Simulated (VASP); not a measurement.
**Geometry relaxation, with input and output: Ni2Si12H (part 1 of 3)**

System: Ni2Si12H (interface cell, 15 atoms in the cell).
Method: Kohn-Sham DFT of a periodic cell, r2SCAN with rVV10, VASP PAW PBE potentials, recommended (VASP 6.6.1).

The run did not end well. It belongs to a series of runs on one base structure; here: ladder = r2scan-rvv10.

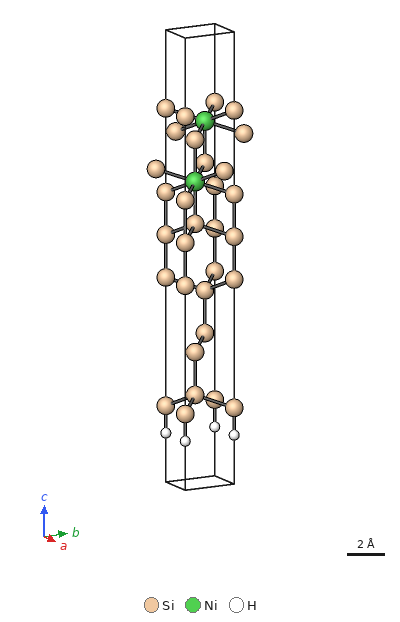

Figure 1. The input geometry (ball-and-stick view of the cell of the calculation, with the vacuum cut short, seen slightly off an axis; bonded neighbours outside the cell are drawn too).

### INCAR
```
SYSTEM = Si12Ni2H
PREC = Accurate ; ENCUT = 520
EDIFF = 1E-7 ; ISMEAR = 1
SIGMA = 0.1 ; LREAL = .FALSE.
LASPH = .TRUE. ; NELM = 120
ALGO = Normal ; ISIF = 2
LWAVE = .FALSE. ; LCHARG = .FALSE.
LDIPOL = .TRUE. ; IDIPOL = 3
DIPOL = 0.5 0.5 0.527 ; METAGGA = R2SCAN
LMIXTAU = .TRUE. ; LUSE_VDW = .TRUE.
IVDW_NL = 2 ; BPARAM = 11.95
CPARAM = 0.0093 ; IBRION = 2
NSW = 90 ; EDIFFG = -0.02
KPAR = 4
```

### KPOINTS
```
regular mesh
0
G
  12 12 1
  0 0 0
```

### POSCAR
```
Si12Ni2H
1.0
    3.8404525000      0.0000000000      0.0000000000
   -1.9202262000      3.3259294700      0.0000000000
    0.0000000000      0.0000000000     29.8453803200
Si Ni H
12 2 1
Direct
    0.0000000000      0.0000000000      0.2512951700
    0.6666670000      0.3333330000      0.2775616400
    0.6666670000      0.3333330000      0.3563610400
    0.3333330000      0.6666670000      0.3826275100
    0.3333330000      0.6666670000      0.4614269100
    0.0000000000      0.0000000000      0.4876933800
    0.0000000000      0.0000000000      0.5664894400
    0.6666670000      0.3333330000      0.5927559000
    0.0000000000      1.0000000000      0.6446902400
    0.3333340000      0.6666660000      0.6961170100
    0.6666670000      0.3333330000      0.7475404400
    0.0000000000      1.0000000000      0.7989638600
    0.6666670000      0.3333330000      0.6704019500
    0.3333340000      0.6666660000      0.7732488100
    0.0000000000      0.0000000000      0.2010361400
```

Run on 4 threads of Intel Xeon (Sapphire Rapids), 256 GiB of memory available, shared host.

Launched with:
```bash
cat potpaw_PBE.64/Si/POTCAR potpaw_PBE.64/Ni/POTCAR potpaw_PBE.64/H/POTCAR > POTCAR
mpirun -np 4 vasp_std > vasp.out
```

### OSZICAR
```
N       E                     dE             d eps       ncg     rms          rms(c)
DAV:   1     0.331955082344E+03    0.33196E+03   -0.26743E+04  1596   0.140E+03
DAV:   2    -0.103994031893E+03   -0.43595E+03   -0.42074E+03  1796   0.288E+02
DAV:   3    -0.142995234892E+03   -0.39001E+02   -0.38189E+02  1990   0.996E+01
DAV:   4    -0.144588118028E+03   -0.15929E+01   -0.15833E+01  2176   0.203E+01
DAV:   5    -0.144653846702E+03   -0.65729E-01   -0.65650E-01  2432   0.367E+00    0.269E+01
DAV:   6    -0.158233588350E+03   -0.13580E+02   -0.23013E+02  2304   0.213E+02    0.470E+01
DAV:   7    -0.160553731194E+03   -0.23201E+01   -0.30726E+02  2576   0.149E+02    0.194E+01
DAV:   8    -0.221559070243E+03   -0.61005E+02   -0.15555E+03  3048   0.171E+02    0.588E+01
DAV:   9    -0.161460133609E+03    0.60099E+02   -0.29734E+02  2208   0.100E+02    0.293E+01
DAV:  10    -0.133252514716E+03    0.28208E+02   -0.25441E+02  2428   0.123E+02    0.126E+01
DAV:  11    -0.137491568140E+03   -0.42391E+01   -0.65237E+01  2120   0.329E+01    0.967E+00
DAV:  12    -0.137459330048E+03    0.32238E-01   -0.16557E+01  2240   0.257E+01    0.782E+00
DAV:  13    -0.136669148413E+03    0.79018E+00   -0.35625E+00  2376   0.208E+01    0.573E+00
DAV:  14    -0.136804601189E+03   -0.13545E+00   -0.35504E-01  2368   0.557E+00    0.538E+00
DAV:  15    -0.136370448990E+03    0.43415E+00   -0.78488E-02  2256   0.294E+00    0.462E+00
DAV:  16    -0.135034439950E+03    0.13360E+01   -0.76305E-01  2320   0.114E+01    0.261E+00
DAV:  17    -0.134683931337E+03    0.35051E+00   -0.21800E-01  2224   0.466E+00    0.240E+00
DAV:  18    -0.134617527909E+03    0.66403E-01   -0.28748E-02  2016   0.964E-01    0.235E+00
DAV:  19    -0.134617674369E+03   -0.14646E-03   -0.19065E-03  2016   0.239E-01    0.235E+00
DAV:  20    -0.134659019593E+03   -0.41345E-01   -0.37228E-04  2776   0.220E-01    0.240E+00
DAV:  21    -0.134163620932E+03    0.49540E+00   -0.45685E-02  2328   0.173E+00    0.156E+00
DAV:  22    -0.133611803898E+03    0.55182E+00   -0.53047E-02  2256   0.161E+00    0.929E-01
DAV:  23    -0.133156657328E+03    0.45515E+00   -0.34013E-02  2320   0.154E+00    0.678E-01
DAV:  24    -0.132939443501E+03    0.21721E+00   -0.13446E-02  2264   0.854E-01    0.679E-01
DAV:  25    -0.132317529496E+03    0.62191E+00   -0.24871E-02  2144   0.129E+00    0.639E-01
DAV:  26    -0.131904504859E+03    0.41302E+00   -0.18328E-02  1996   0.102E+00    0.816E-01
DAV:  27    -0.131511513315E+03    0.39299E+00   -0.10855E-02  1824   0.673E-01    0.960E-01
DAV:  28    -0.131342831183E+03    0.16868E+00   -0.27021E-03  2096   0.368E-01    0.101E+00
DAV:  29    -0.131343156948E+03   -0.32576E-03   -0.46563E-04  1830   0.116E-01    0.104E+00
DAV:  30    -0.131351728311E+03   -0.85714E-02   -0.50542E-05  2368   0.612E-02    0.103E+00
DAV:  31    -0.130597737529E+03    0.75399E+00   -0.49124E-02  1644   0.156E+00    0.126E+00
DAV:  32    -0.130514630453E+03    0.83107E-01   -0.54617E-03  2048   0.437E-01    0.137E+00
DAV:  33    -0.130500494881E+03    0.14136E-01   -0.62392E-04  1920   0.192E-01    0.139E+00
DAV:  34    -0.130506349266E+03   -0.58544E-02   -0.17011E-04  1982   0.122E-01    0.141E+00
DAV:  35    -0.130505650227E+03    0.69904E-03   -0.28728E-05  1830   0.364E-02    0.141E+00
DAV:  36    -0.130496510007E+03    0.91402E-02   -0.45140E-05  1832   0.615E-02    0.141E+00
DAV:  37    -0.130401492225E+03    0.95018E-01   -0.55773E-03  1624   0.563E-01    0.155E+00
DAV:  38    -0.130371174577E+03    0.30318E-01   -0.37189E-02  1608   0.127E+00    0.192E+00
DAV:  39    -0.130387663064E+03   -0.16488E-01   -0.20796E-03  2016   0.358E-01    0.191E+00
DAV:  40    -0.130385211894E+03    0.24512E-02   -0.88249E-05  1832   0.544E-02    0.192E+00
DAV:  41    -0.130383566635E+03    0.16453E-02   -0.64857E-06  2120   0.177E-02    0.192E+00
DAV:  42    -0.130395412371E+03   -0.11846E-01   -0.30915E-04  1656   0.121E-01    0.195E+00
DAV:  43    -0.130561139567E+03   -0.16573E+00   -0.28836E-02  1632   0.108E+00    0.218E+00
DAV:  44    -0.130546087955E+03    0.15052E-01   -0.22258E-03  1916   0.291E-01    0.220E+00
DAV:  45    -0.130552255673E+03   -0.61677E-02   -0.19231E-04  1880   0.833E-02    0.223E+00
DAV:  46    -0.130530579505E+03    0.21676E-01   -0.62234E-04  1632   0.193E-01    0.219E+00
DAV:  47    -0.130543408364E+03   -0.12829E-01   -0.22259E-04  1644   0.997E-02    0.221E+00
DAV:  48    -0.130587030546E+03   -0.43622E-01   -0.25285E-03  1972   0.379E-01    0.208E+00
DAV:  49    -0.130557082978E+03    0.29948E-01   -0.11961E-03  2136   0.259E-01    0.180E+00
DAV:  50    -0.130535341928E+03    0.21741E-01   -0.67361E-04  1730   0.166E-01    0.174E+00
DAV:  51    -0.130471269770E+03    0.64072E-01   -0.71355E-03  1874   0.836E-01    0.141E+00
DAV:  52    -0.130450539300E+03    0.20730E-01   -0.24276E-03  1964   0.411E-01    0.125E+00
DAV:  53    -0.130463286957E+03   -0.12748E-01   -0.79243E-04  1896   0.173E-01    0.112E+00
DAV:  54    -0.130502762138E+03   -0.39475E-01   -0.16694E-03  1668   0.269E-01    0.107E+00
DAV:  55    -0.130505150141E+03   -0.23880E-02   -0.29347E-04  2220   0.146E-01    0.956E-01
DAV:  56    -0.130470893028E+03    0.34257E-01   -0.24089E-03  1916   0.344E-01    0.662E-01
DAV:  57    -0.130566029497E+03   -0.95136E-01   -0.86013E-03  1600   0.548E-01    0.601E-01
DAV:  58    -0.130696144111E+03   -0.13011E+00   -0.18469E-02  1604   0.763E-01    0.638E-01
DAV:  59    -0.130761315952E+03   -0.65172E-01   -0.71164E-03  1778   0.532E-01    0.688E-01
DAV:  60    -0.130769930025E+03   -0.86141E-02   -0.58221E-04  2028   0.150E-01    0.698E-01
DAV:  61    -0.130714604781E+03    0.55325E-01   -0.57326E-03  1596   0.474E-01    0.615E-01
DAV:  62    -0.130734278618E+03   -0.19674E-01   -0.90162E-04  1624   0.191E-01    0.609E-01
DAV:  63    -0.130771136684E+03   -0.36858E-01   -0.34020E-03  1602   0.389E-01    0.614E-01
DAV:  64    -0.130763014057E+03    0.81226E-02   -0.39573E-04  1628   0.153E-01    0.609E-01
DAV:  65    -0.130779794857E+03   -0.16781E-01   -0.13588E-03  1608   0.321E-01    0.654E-01
DAV:  66    -0.130801154753E+03   -0.21360E-01   -0.23623E-03  1844   0.391E-01    0.657E-01
DAV:  67    -0.130801224489E+03   -0.69737E-04   -0.28310E-04  2012   0.116E-01    0.682E-01
DAV:  68    -0.130785547210E+03    0.15677E-01   -0.84756E-04  1612   0.196E-01    0.634E-01
DAV:  69    -0.130788534208E+03   -0.29870E-02   -0.64261E-05  1740   0.540E-02    0.643E-01
DAV:  70    -0.130789831379E+03   -0.12972E-02   -0.10302E-04  1622   0.830E-02    0.636E-01
DAV:  71    -0.130472802126E+03    0.31703E+00   -0.10885E-01  1596   0.191E+00    0.372E-01
DAV:  72    -0.130505457590E+03   -0.32655E-01   -0.64340E-03  1740   0.580E-01    0.415E-01
DAV:  73    -0.130513603782E+03   -0.81462E-02   -0.93189E-04  1872   0.250E-01    0.386E-01
DAV:  74    -0.130495761194E+03    0.17843E-01   -0.48791E-04  1700   0.156E-01    0.349E-01
DAV:  75    -0.130495745190E+03    0.16004E-04   -0.18791E-05  2024   0.226E-02    0.344E-01
DAV:  76    -0.130479885795E+03    0.15859E-01   -0.16336E-03  1802   0.320E-01    0.285E-01
DAV:  77    -0.130473821227E+03    0.60646E-02   -0.28480E-04  1886   0.140E-01    0.276E-01
DAV:  78    -0.130480280590E+03   -0.64594E-02   -0.93740E-04  1602   0.259E-01    0.278E-01
DAV:  79    -0.130489941547E+03   -0.96610E-02   -0.39138E-04  1602   0.166E-01    0.278E-01
DAV:  80    -0.130500000552E+03   -0.10059E-01   -0.12174E-03  1596   0.301E-01    0.290E-01
DAV:  81    -0.130523114065E+03   -0.23114E-01   -0.43580E-03  1596   0.579E-01    0.290E-01
DAV:  82    -0.130552775982E+03   -0.29662E-01   -0.31443E-03  1600   0.476E-01    0.298E-01
DAV:  83    -0.130550823141E+03    0.19528E-02   -0.70221E-05  2008   0.590E-02    0.293E-01
DAV:  84    -0.130549294246E+03    0.15289E-02   -0.10340E-04  1662   0.949E-02    0.299E-01
DAV:  85    -0.130548395827E+03    0.89842E-03   -0.42994E-04  1656   0.194E-01    0.281E-01
DAV:  86    -0.130576440698E+03   -0.28045E-01   -0.26654E-03  1596   0.379E-01    0.237E-01
DAV:  87    -0.130647537624E+03   -0.71097E-01   -0.51842E-03  1596   0.523E-01    0.232E-01
DAV:  88    -0.130656132520E+03   -0.85949E-02   -0.21112E-03  1628   0.429E-01    0.162E-01
DAV:  89    -0.130674796790E+03   -0.18664E-01   -0.61110E-04  1718   0.179E-01    0.161E-01
DAV:  90    -0.130717438360E+03   -0.42642E-01   -0.25230E-03  1596   0.376E-01    0.186E-01
DAV:  91    -0.130792332525E+03   -0.74894E-01   -0.12519E-02  1596   0.816E-01    0.218E-01
DAV:  92    -0.130807619475E+03   -0.15287E-01   -0.33826E-03  1688   0.507E-01    0.204E-01
DAV:  93    -0.130807597255E+03    0.22220E-04   -0.88805E-05  2136   0.499E-02    0.202E-01
DAV:  94    -0.130802903437E+03    0.46938E-02   -0.11294E-04  1672   0.800E-02    0.207E-01
DAV:  95    -0.130805572591E+03   -0.26692E-02   -0.30172E-04  1612   0.148E-01    0.182E-01
DAV:  96    -0.130807372902E+03   -0.18003E-02   -0.80107E-04  1600   0.256E-01    0.137E-01
DAV:  97    -0.130801360584E+03    0.60123E-02   -0.39506E-04  1604   0.162E-01    0.118E-01
DAV:  98    -0.130801712429E+03   -0.35185E-03   -0.46337E-04  1618   0.193E-01    0.109E-01
DAV:  99    -0.130818121209E+03   -0.16409E-01   -0.23680E-03  1596   0.391E-01    0.118E-01
DAV: 100    -0.130816670821E+03    0.14504E-02   -0.12911E-03  1596   0.305E-01    0.140E-01
DAV: 101    -0.130812868905E+03    0.38019E-02   -0.55190E-04  1596   0.207E-01    0.160E-01
DAV: 102    -0.130814596136E+03   -0.17272E-02   -0.29087E-04  1756   0.144E-01    0.177E-01
DAV: 103    -0.130815424808E+03   -0.82867E-03   -0.28245E-05  1944   0.368E-02    0.191E-01
DAV: 104    -0.130815411988E+03    0.12820E-04   -0.49574E-04  1624   0.182E-01    0.224E-01
DAV: 105    -0.130816514781E+03   -0.11028E-02   -0.45193E-04  1914   0.145E-01    0.289E-01
DAV: 106    -0.130816116204E+03    0.39858E-03   -0.25448E-04  1676   0.125E-01    0.324E-01
DAV: 107    -0.130816164710E+03   -0.48506E-04   -0.11977E-05  2176   0.187E-02    0.327E-01
DAV: 108    -0.130814737983E+03    0.14267E-02   -0.10457E-04  1618   0.902E-02    0.321E-01
DAV: 109    -0.130817230204E+03   -0.24922E-02   -0.63983E-04  1596   0.223E-01    0.287E-01
DAV: 110    -0.130821486572E+03   -0.42564E-02   -0.17170E-03  1596   0.341E-01    0.279E-01
DAV: 111    -0.130821391718E+03    0.94854E-04   -0.23040E-04  1600   0.130E-01    0.322E-01
DAV: 112    -0.130824267689E+03   -0.28760E-02   -0.36734E-04  1600   0.159E-01    0.321E-01
DAV: 113    -0.130824464045E+03   -0.19636E-03   -0.10843E-04  1774   0.792E-02    0.333E-01
DAV: 114    -0.130824308547E+03    0.15550E-03   -0.17053E-05  1736   0.366E-02    0.329E-01
DAV: 115    -0.130827234809E+03   -0.29263E-02   -0.58801E-04  1596   0.208E-01    0.294E-01
DAV: 116    -0.130826244919E+03    0.98989E-03   -0.38012E-04  1596   0.173E-01    0.303E-01
DAV: 117    -0.130826257943E+03   -0.13024E-04   -0.42193E-06  1952   0.114E-02    0.302E-01
DAV: 118    -0.130826140910E+03    0.11703E-03   -0.95617E-07  1706   0.814E-03    0.302E-01
DAV: 119    -0.130826138619E+03    0.22908E-05   -0.23124E-06  1666   0.115E-02    0.301E-01
DAV: 120    -0.130826292779E+03   -0.15416E-03   -0.13762E-03  1616   0.340E-01
   1 F= -.13082629E+03 E0= -.13082692E+03  d E =-.130826E+03
       N       E                     dE             d eps       ncg     rms          rms(c)
DAV:   1    -0.130964791971E+03   -0.13865E+00   -0.49354E+00  1630   0.947E+00    0.105E+00
DAV:   2    -0.131023210417E+03   -0.58418E-01   -0.40128E-01  2134   0.496E+00    0.887E-01
DAV:   3    -0.131054129933E+03   -0.30920E-01   -0.62204E-01  2408   0.966E+00    0.146E+00
DAV:   4    -0.131021946539E+03    0.32183E-01   -0.44594E-01  2664   0.791E+00    0.532E-01
DAV:   5    -0.131018225362E+03    0.37212E-02   -0.57756E-02  2582   0.276E+00    0.289E-01
DAV:   6    -0.131021241396E+03   -0.30160E-02   -0.12108E-02  2520   0.156E+00    0.187E-01
DAV:   7    -0.131020760177E+03    0.48122E-03   -0.18491E-02  2448   0.124E+00    0.966E-02
DAV:   8    -0.131020229559E+03    0.53062E-03   -0.20834E-03  1860   0.435E-01    0.615E-02
DAV:   9    -0.131020225607E+03    0.39519E-05   -0.12408E-03  1722   0.280E-01    0.210E-02
DAV:  10    -0.131019555303E+03    0.67030E-03   -0.27974E-04  1904   0.122E-01    0.198E-02
DAV:  11    -0.131019526070E+03    0.29233E-04   -0.18873E-04  1676   0.109E-01    0.189E-02
DAV:  12    -0.131015890184E+03    0.36359E-02   -0.21775E-03  1606   0.364E-01    0.921E-03
DAV:  13    -0.131016499189E+03   -0.60901E-03   -0.41704E-05  2072   0.438E-02    0.884E-03
DAV:  14    -0.131016482267E+03    0.16922E-04   -0.25975E-06  1942   0.112E-02    0.831E-03
DAV:  15    -0.131016466218E+03    0.16049E-04   -0.31384E-07  1670   0.429E-03    0.833E-03
```

Time and hardware: the VASP run behind this (15 atoms in its input) was stopped at its time limit after 2.3 h of wall time on 4 MPI ranks of Intel Xeon Platinum 8488C (Sapphire Rapids). The machine was shared with other jobs.
